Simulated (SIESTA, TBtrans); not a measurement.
# Transport through 9 atomic layers of GaAs(001), As-terminated, between Pd(100) leads (relaxed at zero bias, lead layers held), part 2 of 3

A study of how the conductance of 9 atomic layers of GaAs(001), As-terminated, between Pd(100) leads (relaxed at zero bias, lead layers held) changes with the level of theory. The current runs along the third cell vector; the first and last atoms are layers of the leads.

SIESTA 5.4.2 and TBtrans 5.4.2; PBE, numerical atomic orbitals (DZP), PseudoDojo norm-conserving files converted to PSML; other levels are named step by step (the session's first sound run).

So far. Step 2 (Relaxing the channel): The path lists 4 of the run's 5 geometries; the energy of the last one is missing from the table. From the first geometry to the last the energy changes by -0.469 eV. Step 3 (Bulk run of the lead): SIESTA lists orbital radii in bohr. The longest on the lead's atoms, 7.50 bohr, is 3.97 Å, so two such orbitals overlap up to 7.94 Å; the nearest atoms of layers two apart are 10.05 Å apart.

In doubt: a PseudoDojo file used here is known to give poor structures and forces, which bears on pressures, cells, forces and phonons.

### Step 4. The junction at zero bias, case PBE, DZP, periodic

This step: PBE, numerical atomic orbitals (DZP), PseudoDojo norm-conserving files converted to PSML; periodic run of the junction (SIESTA 5.4.2).

System of this step: 9 atomic layers of GaAs(001), As-terminated, between Pd(100) leads as built, then relaxed. The cell holds 35 atoms: 26 Pd, 5 As and 4 Ga. Its edges and angles: a = 3.940 Å, b = 3.940 Å, c = 39.035 Å, α = 90.0°, β = 90.0°, γ = 90.0°. Regions: left electrode layer, 8 atoms (8 Pd); scattering region, 19 atoms (10 Pd, 5 As and 4 Ga); right electrode layer, 8 atoms (8 Pd). The structure's axis is c.

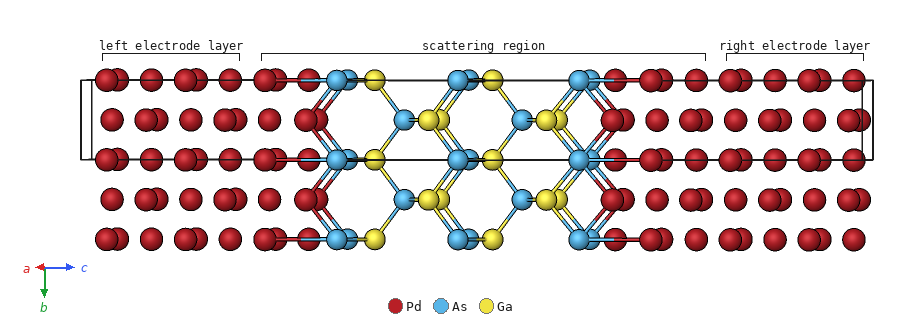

The cell of this step (palladium red, arsenic blue, gallium yellow). 1×2×1 cells are drawn. Some periodic images of atoms are drawn too.

The junction runs as a periodic cell, and its Hamiltonian is saved for the transmission.

Contents of DEV.fdf:

```
SystemLabel DEV
NumberOfAtoms 35
NumberOfSpecies 3
%block ChemicalSpeciesLabel
  1 46 Pd
  2 33 As
  3 31 Ga
%endblock ChemicalSpeciesLabel
LatticeConstant 1.0 Ang
%block LatticeVectors
  3.940000 0.000000 0.000000
  0.000000 3.940000 0.000000
  0.000000 0.000000 39.035142
%endblock LatticeVectors
AtomicCoordinatesFormat Ang
%block AtomicCoordinatesAndAtomicSpecies
  0.000000 0.000000 0.985000 1
  1.970000 1.970000 0.985000 1
  1.970000 0.000000 2.955000 1
  0.000000 1.970000 2.955000 1
  0.000000 0.000000 4.925000 1
  1.970000 1.970000 4.925000 1
  1.970000 0.000000 6.895000 1
  0.000000 1.970000 6.895000 1
  0.000000 0.000000 8.893350 1
  1.970000 1.970000 8.851221 1
  1.970000 -0.000000 10.813932 1
  0.000000 1.970000 10.936048 1
  0.000000 0.000000 12.480972 2
  1.970000 0.000000 14.112736 3
  1.970000 1.970000 15.586803 2
  -0.000000 1.970000 17.066388 3
  0.000000 -0.000000 18.532998 2
  1.970000 -0.000000 19.999118 3
  1.970000 1.970000 21.478768 2
  -0.000000 1.970000 22.952731 3
  -0.000000 -0.000000 24.583596 2
  1.970000 0.000000 26.128571 1
  0.000000 1.970000 26.250358 1
  -0.000000 0.000000 28.172286 1
  1.970000 1.970000 28.215028 1
  1.970000 0.000000 30.179064 1
  -0.000000 1.970000 30.166772 1
  0.000000 0.000000 32.140142 1
  1.970000 1.970000 32.140142 1
  1.970000 0.000000 34.110142 1
  0.000000 1.970000 34.110142 1
  0.000000 0.000000 36.080142 1
  1.970000 1.970000 36.080142 1
  1.970000 0.000000 38.050142 1
  0.000000 1.970000 38.050142 1
%endblock AtomicCoordinatesAndAtomicSpecies
XC.Functional GGA
XC.Authors PBE
PAO.BasisSize DZP
PAO.EnergyShift 0.01 Ry
PAO.SplitNorm 0.15
Mesh.Cutoff 300 Ry
ElectronicTemperature 300 K
Spin non-polarized
MaxSCFIterations 200
SCF.MustConverge true
SCF.DM.Tolerance 0.0001
SCF.H.Tolerance 0.001 eV
SCF.Mixer.Method Pulay
SCF.Mixer.Weight 0.05
SCF.Mixer.History 10
WriteMullikenPop 1
%block kgrid.MonkhorstPack
  8 0 0 0.0
  0 8 0 0.0
  0 0 2 0.0
%endblock kgrid.MonkhorstPack
%block TS.Elecs
  Left
  Right
%endblock TS.Elecs
%block TS.Elec.Left
  HS ELEC.TSHS
  DM-init bulk
  chemical-potential Left
  semi-inf-direction -A3
  electrode-position 1
  bulk true
  Eta 0.0001 eV
  Out-of-core false
  tbt.Out-of-core false
%endblock TS.Elec.Left
%block TS.Elec.Right
  HS ELEC.TSHS
  DM-init bulk
  chemical-potential Right
  semi-inf-direction +A3
  electrode-position end -1
  bulk true
  Eta 0.0001 eV
  Out-of-core false
  tbt.Out-of-core false
%endblock TS.Elec.Right
%block TS.ChemPots
  Left
  Right
%endblock TS.ChemPots
%block TS.ChemPot.Left
  mu V/2
  contour.eq
    begin
      C-Left
      T-Left
    end
%endblock TS.ChemPot.Left
%block TS.Contour.C-Left
  part circle
  from -110.0 eV + V/2 to -10 kT + V/2
  points 40
  method g-legendre
%endblock TS.Contour.C-Left
%block TS.Contour.T-Left
  part tail
  from prev to inf
  points 10
  method g-fermi
%endblock TS.Contour.T-Left
%block TS.ChemPot.Right
  mu -V/2
  contour.eq
    begin
      C-Right
      T-Right
    end
%endblock TS.ChemPot.Right
%block TS.Contour.C-Right
  part circle
  from -110.0 eV - V/2 to -10 kT - V/2
  points 40
  method g-legendre
%endblock TS.Contour.C-Right
%block TS.Contour.T-Right
  part tail
  from prev to inf
  points 10
  method g-fermi
%endblock TS.Contour.T-Right
TS.Elecs.Neglect.Principal true
TS.Contours.Eq.Pole 2.5 eV
%block TS.Contours.nEq
  neq
%endblock TS.Contours.nEq
%block TS.Contour.nEq.neq
  part line
  from -|V|/2 - 5 kT to |V|/2 + 5 kT
  delta 0.02 eV
  method mid-rule
%endblock TS.Contour.nEq.neq
Diag.ParallelOverK true
SaveElectrostaticPotential true
DM.UseSaveDM true
SolutionMethod diagon
TS.HS.Save true
```

Run with:

```console
$ OMP_NUM_THREADS=1 mpirun -n 4 siesta DEV.fdf > periodic.scf0.out
```

Log:

```text
[set-up: chosen lines alone; mixer, timer, moment and ruler lines and repeats of a warning are left out throughout]
                           *  WELCOME TO SIESTA  *
reinit: Reading from file DEV.fdf
reinit: System Label: DEV
Semicore shell(s) with  8 electrons included in the valence for Pd
Semicore shell(s) with 10 electrons included in the valence for As
Semicore shell(s) with 10 electrons included in the valence for Ga
# WARNING: This information might be incomplete!
siesta: System type = bulk
initatomlists: Number of atoms, orbitals, and projectors:     35   656   630
redata: Spin configuration                          = none
redata: Mesh Cutoff                                 =   300.0000 Ry
redata: Max. number of SCF Iter                     =      200
Total number of electrons:   595.000000
siesta: k-grid: Number of k-points = 77
Attempting to read DM from file... Failed...
InitMesh: MESH = 48 x 48 x 432 = 995328
InitMesh: Mesh cutoff (required, used) =   300.000   338.499 Ry
[...]
iscf     Eharris(eV)        E_KS(eV)     FreeEng(eV)     dDmax    Ef(eV) dHmax(eV)
   scf:    1  -117843.228689  -118369.050332  -118369.173192  1.022130 -4.762641 94.955395
   scf:    2   -31806.984188   -91091.468448   -91091.552786  2.101080 -2.260894**********
   scf:    3  -113560.171352  -118252.820813  -118252.911144  2.084753 -4.328076122.567983
   scf:    4  -118576.326885  -118564.643024  -118564.765376  0.213883 -4.596067 20.675159
   scf:    5  -118566.249358  -118569.046489  -118569.168667  0.020372 -4.597363 19.325913
   scf:    6  -118570.160148  -118569.906239  -118570.028601  0.009207 -4.599580 19.534910
   scf:    7  -118574.896814  -118572.766580  -118572.891916  0.026610 -4.603053 15.704918
   scf:    8  -118576.059638  -118575.834383  -118575.963544  0.036650 -4.618890  9.683475
   scf:    9  -118578.452690  -118578.082414  -118578.213774  0.029007 -4.636066  5.442434
   scf:   10  -118578.936835  -118579.030227  -118579.164538  0.041766 -4.710809  3.429744
   scf:   11  -118577.799468  -118578.734134  -118578.869164  0.030940 -4.819251  7.417724
   scf:   12  -118579.797774  -118579.483414  -118579.618477  0.013407 -4.846546  2.656476
   scf:   13  -118579.569074  -118579.631242  -118579.765961  0.013162 -4.866458  1.095824
   scf:   14  -118579.648359  -118579.644526  -118579.779521  0.006035 -4.877849  0.569727
   scf:   15  -118579.662214  -118579.655433  -118579.791110  0.007927 -4.878918  0.430361
   scf:   16  -118579.664990  -118579.661967  -118579.798066  0.006533 -4.880948  0.211799
   scf:   17  -118579.667965  -118579.665849  -118579.802418  0.005425 -4.881560  0.201198
   scf:   18  -118579.666942  -118579.666726  -118579.803648  0.004092 -4.881179  0.092098
   scf:   19  -118579.666765  -118579.666830  -118579.803857  0.001015 -4.881184  0.071391
   scf:   20  -118579.666740  -118579.666827  -118579.803896  0.000678 -4.881578  0.055505
   scf:   21  -118579.666816  -118579.666868  -118579.803945  0.000171 -4.881300  0.051895
   scf:   22  -118579.666954  -118579.666926  -118579.804035  0.000652 -4.881427  0.044753
   scf:   23  -118579.666913  -118579.666925  -118579.804057  0.000289 -4.881124  0.042509
   scf:   24  -118579.666948  -118579.666941  -118579.804101  0.000460 -4.880962  0.035437
   scf:   25  -118579.666948  -118579.666952  -118579.804130  0.000277 -4.880697  0.024014
   scf:   26  -118579.666924  -118579.666942  -118579.804146  0.000349 -4.880402  0.019611
   scf:   27  -118579.666938  -118579.666943  -118579.804167  0.000178 -4.880462  0.015016
   scf:   28  -118579.666925  -118579.666935  -118579.804174  0.000103 -4.880571  0.013189
   scf:   29  -118579.666885  -118579.666911  -118579.804179  0.000162 -4.880713  0.009168
   scf:   30  -118579.666894  -118579.666903  -118579.804179  0.000047 -4.880763  0.004419
   scf:   31  -118579.666893  -118579.666898  -118579.804180  0.000054 -4.880745  0.007093
   scf:   32  -118579.666883  -118579.666891  -118579.804181  0.000050 -4.880757  0.004124
   scf:   33  -118579.666854  -118579.666873  -118579.804182  0.000118 -4.880727  0.003339
   scf:   34  -118579.666847  -118579.666860  -118579.804182  0.000120 -4.880680  0.003508
   scf:   35  -118579.666854  -118579.666857  -118579.804182  0.000043 -4.880703  0.001834
   scf:   36  -118579.666854  -118579.666856  -118579.804182  0.000021 -4.880681  0.001320
   scf:   37  -118579.666856  -118579.666856  -118579.804182  0.000010 -4.880688  0.002341
   scf:   38  -118579.666853  -118579.666855  -118579.804182  0.000009 -4.880694  0.000667
SCF Convergence by DM+H criterion
max |DM_out - DM_in|         :     0.0000094611
max |H_out - H_in|      (eV) :     0.0006671455
SCF cycle converged after 38 iterations
[...]
siesta: E_KS(eV) =          -118579.6669
[...]
Max    0.260587    constrained
[...]
siesta: Final energy (eV):
siesta:  Band Struct. =  -18284.281397
siesta:       Kinetic =   49325.135338
siesta:       Hartree =  141301.843587
siesta:         Edftu =       0.000000
siesta:       Eso     =       0.000000
siesta:    Ext. field =       0.000000
siesta:         Exch. =  -19341.448283
siesta:         Corr. =   -1133.207964
siesta:     Bulk bias =       0.000000
siesta:   Exch.-corr. =  -20474.656247
siesta:  Ion-electron = -334187.811203
siesta:       Ion-ion =   45455.821671
siesta:       Ekinion =       0.000000
siesta: D3 dispersion =       0.000000
siesta:         Total = -118579.666855
siesta:         Fermi =      -4.880694
[...]
WARNING: BASIS_ENTHALPY and BASIS_HARRIS_ENTHALPY files are deprecated. They will be removed in future releases.
[...]
Job completed
Job completed
```

It took 19 min on 4 MPI ranks of Arm Neoverse V1, shared host; peak memory 1.7 GiB.

This step gave:

```yaml
free_energy: -118579.8042 eV
fermi_energy: -4.881 eV
orbitals: 656
lead_step: 0.01184 eV
```

This run is periodic; the leads' self-energies come in only at the next step. Counted from each run's Fermi level, the end layer's on-site energies lie 0.012 eV from those of the bulk electrode, a small step on average.

### Step 5. Transmission at zero bias, case PBE, DZP, periodic

This step: PBE, numerical atomic orbitals (DZP), PseudoDojo norm-conserving files converted to PSML; Hamiltonian of the periodic cell between leads' self-energies (TBtrans 5.4.2).

With the Hamiltonian fixed, the transmission follows on an energy grid along the real axis; no further self-consistency is needed.

Contents of TBT.fdf:

```
TS.Voltage 0 eV
TBT.HS DEV.TSHS
%block TBT.k
  14 0 0 0.0
  0 14 0 0.0
  0 0 1 0.0
%endblock TBT.k
%block TBT.Contour.line
  from -1.02 eV to 1.02 eV
  delta 0.04 eV
  method mid-rule
%endblock TBT.Contour.line
TBT.T.Bulk true
TBT.DOS.Gf true
TBT.T.Eig 0
TBT.Elecs.Eta 0.0001 eV
%include DEV.fdf
```

Run with:

```console
$ OMP_NUM_THREADS=1 mpirun -n 4 tbtrans TBT.fdf > periodic.tbt0.out
```

Log:

```text
[set-up: chosen lines alone; mixer, timer, moment and ruler lines and repeats of a warning are left out throughout]
                           *  WELCOME TO TBtrans  *
reinit: Reading from file TBT.fdf
reinit: System Label: DEV
tbt: Number of transport k-points = 100
tbt: Electronic temperature (reference)             =  300.0000 K
tbt: No applied bias
tbt:           >> Electrodes <<
tbt: >> Left
tbt:   Chemical shift                               =    0.000000 eV
tbt:   Electronic temperature                       =  300.000000 K
tbt:   Electrode self-energy imaginary Eta          =  0.1000E-03 eV
tbt: >> Right
tbt:   Chemical shift                               =    0.000000 eV
tbt:   Electronic temperature                       =  300.000000 K
tbt:   Electrode self-energy imaginary Eta          =  0.1000E-03 eV
ts:              >> TBtrans contour <<
 Left principal cell is perfect!
 Right principal cell is perfect!
Region (19): [A]-device
  [ 9 -- 27 ]
  [ 1 -- 8 ]
  [ 9 -- 14 ]
  [ 28 -- 35 ]
  [ 21 -- 27 ]
Region (3): [TRI] device region
tbt: [memory] sum of electrode and sparse: 16.038 MB
tbt: Estimated file size of DEV.TBT.nc: 12.831 MB
[...]
Currents (ensure entire Fermi function window):
Left -> Right, V [V] / I [A]:  0.00000     V /  0.00000     A
Left -> Right, V [V] / P [W]:  0.00000     V /  0.00000     W
```

It took 8.8 min on 4 MPI ranks; peak memory 0.25 GiB.

This step gave:

* transmission at the Fermi level: 0.1310
* open channels of the lead: 3.163
* conductance: 0.1323 G₀
* conductance per area: 6.60e13 S/m²

One spin. Transmission against energy, zero at the Fermi level:

```tsv
energy (eV)	transmission
-1.000	0.153
-0.840	0.103
-0.680	0.0859
-0.520	0.101
-0.480	0.119
-0.400	0.102
-0.320	0.141
-0.240	0.130
-0.120	0.145
-0.080	0.142
0.000	0.131
0.080	0.133
0.120	0.147
0.240	0.0634
0.400	0.0697
0.520	0.0861
0.680	0.0942
0.840	0.134
1.000	0.151
```

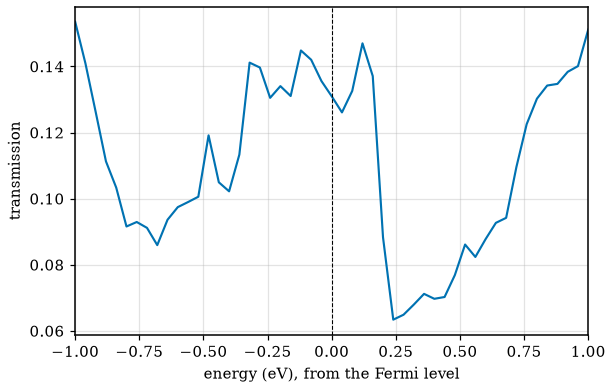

Transmission against energy.

At the mean Fermi level; k in fractions of b1, b2. Transmission by k, the first 40 of 100 rows:

```tsv
k1	k2	weight	t
-0.4286	0	0.0102	0.3112
-0.3571	0	0.0102	0.2994
-0.2857	0	0.0102	0.3182
-0.2143	0	0.0102	0.0932
-0.1429	0	0.0102	0.1466
-0.07143	0	0.0102	0.868
0	0	0.005102	0.8725
0.5	0	0.005102	0.2363
-0.4286	0.07143	0.0102	0.3214
-0.3571	0.07143	0.0102	0.01402
-0.2857	0.07143	0.0102	0.3951
-0.2143	0.07143	0.0102	0.1313
-0.1429	0.07143	0.0102	0.05064
-0.07143	0.07143	0.0102	0.9968
0	0.07143	0.0102	0.8407
0.07143	0.07143	0.0102	0.9968
0.1429	0.07143	0.0102	0.05064
0.2143	0.07143	0.0102	0.1313
0.2857	0.07143	0.0102	0.3951
0.3571	0.07143	0.0102	0.01402
0.4286	0.07143	0.0102	0.3214
0.5	0.07143	0.0102	0.2276
-0.4286	0.1429	0.0102	0.02472
-0.3571	0.1429	0.0102	0.03824
-0.2857	0.1429	0.0102	0.05968
-0.2143	0.1429	0.0102	0.0606
-0.1429	0.1429	0.0102	0.2105
-0.07143	0.1429	0.0102	0.2149
0	0.1429	0.0102	0.1468
0.07143	0.1429	0.0102	0.2149
0.1429	0.1429	0.0102	0.2105
0.2143	0.1429	0.0102	0.0606
0.2857	0.1429	0.0102	0.05968
0.3571	0.1429	0.0102	0.03824
0.4286	0.1429	0.0102	0.02472
0.5	0.1429	0.0102	0.02085
-0.4286	0.2143	0.0102	0.001511
-0.3571	0.2143	0.0102	2.62e-4
-0.2857	0.2143	0.0102	0.006669
-0.2143	0.2143	0.0102	0.01929
```

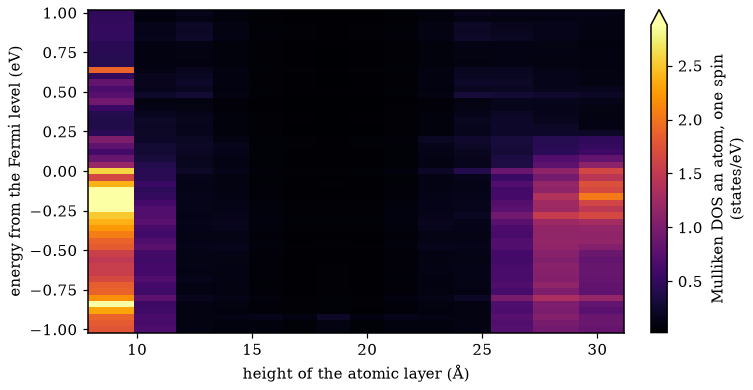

Mulliken DOS an atom, one spin over height of the atomic layer and energy from the Fermi level.

One spin. Open channels of the lead against energy, zero at the Fermi level:

```tsv
energy (eV)	open channels of the lead
-1.000	4.45
-0.920	4.53
-0.800	4.30
-0.720	4.36
-0.600	4.65
-0.520	4.45
-0.400	4.77
-0.320	4.73
-0.200	4.65
-0.120	4.61
0.000	3.16
0.120	1.98
0.200	1.68
0.320	1.19
0.400	1.23
0.480	1.31
0.600	1.29
0.720	1.33
0.800	1.33
0.880	1.45
1.000	1.45
```

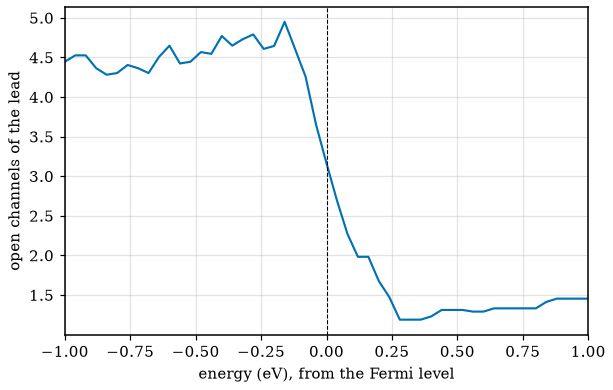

Open channels of the lead, plotted against energy.

The density of states, device has structure finer than the step of the table below, so its rows give means over 0.1 eV, whole bins alone (the curve runs from -1 to 1 eV). Peaks (eV: height): -0.84: 13.9, -0.16: 16.8, 0.00: 14.6, 0.64: 5.78.

One spin; device region. The density of states, device by energy, zero at the Fermi level; means over each step:

```tsv
energy (eV)	density of states, device (states/eV)
-0.9	11.8
-0.8	12.8
-0.7	10.7
-0.6	10.2
-0.5	11.0
-0.4	12.2
-0.3	14.5
-0.2	15.5
-0.1	14.5
0.0	11.7
0.1	6.43
0.2	5.08
0.3	3.04
0.4	3.12
0.5	3.93
0.6	3.95
0.7	2.89
0.8	2.68
0.9	3.07
```

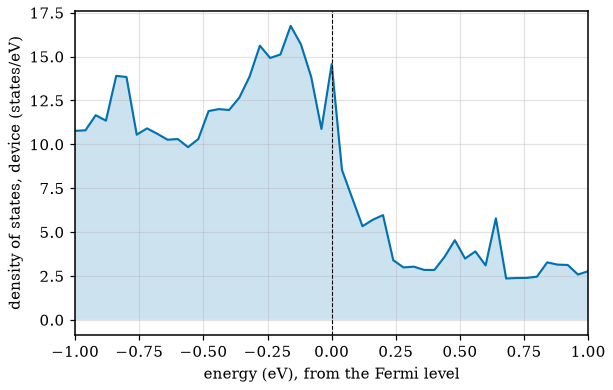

Density of states, device against energy.

The conductance is 0.132 G0. The layers next to the electrodes carry up to 3.6 times the density of states of their neighbours, as a mean over the energy window, which a clean join to the bulk electrodes would not give, so these densities of states aren't the junction's own. In two junctions of this kind that were run again with their own Hamiltonian in the electrode layers, the excess vanished and the conductance moved by 4 and 5 % (one of them with a smaller broadening too); single k-points can move more. By hand: With G0 = 2e²/h = 77.48 µS, G = 0.132 × 77.48 µS = 10.3 µS, a resistance of 97.5 kΩ a cell. Per area that is a resistance of 0.0151 Ω µm².

(Part 2 of 3 ends here.)

[Logs are printed without paths, hosts, clocks, repeated set-up lines and the standing remarks that a program may print on its own settings, such as how far it seeks lower states.]

[Hosts, paths, dates, database ids (printed as entryN), source tags and the programs' standing remarks are cut or masked in the printed files.]

[The hand estimate by Mott's formula is printed only where it lies within 25 % of the full integral.]
